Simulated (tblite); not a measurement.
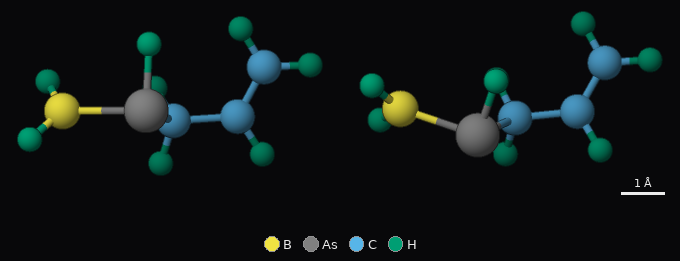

Two geometries of C3H8AsB, drawn at one scale. One is the start of a relaxation, the other its converged end. Style: ball-and-stick. Shown at a tilt.

Theory: GFN2-xTB geometry optimisation, gas phase in tblite. 

### Which of the two is the end point?

The right one is the relaxed one. The atom that moves furthest after the best rigid fit is an H atom (1.28 Å). Largest moves by element: H 1.28 Å, As 0.63 Å, C 0.20 Å, B 0.08 Å. Near-neighbour distances that change, for instance: As–B 2.059 → 1.976 Å, As–H 1.572 → 1.505 Å, As–C 1.980 → 2.022 Å, C–C 1.514 → 1.482 Å. Among the angles between lasting bonds that change: B–As–C 92.5° → 98.1°, B–As–H 91.9° → 96.0°, C–C–H 118.9° → 115.6°. Among other motions, groups turn about As–B by about 90°, C–C by about 40°. The energy falls by 0.315 eV in 109 geometry steps.

Cost: the GFN2-xTB geometry optimisation behind this (13 atoms in its input) needed 0.63 s (wall time) on one thread of Arm Neoverse V1, with a peak memory of 0.18 GiB. The host was shared with other jobs, which can slow a run.
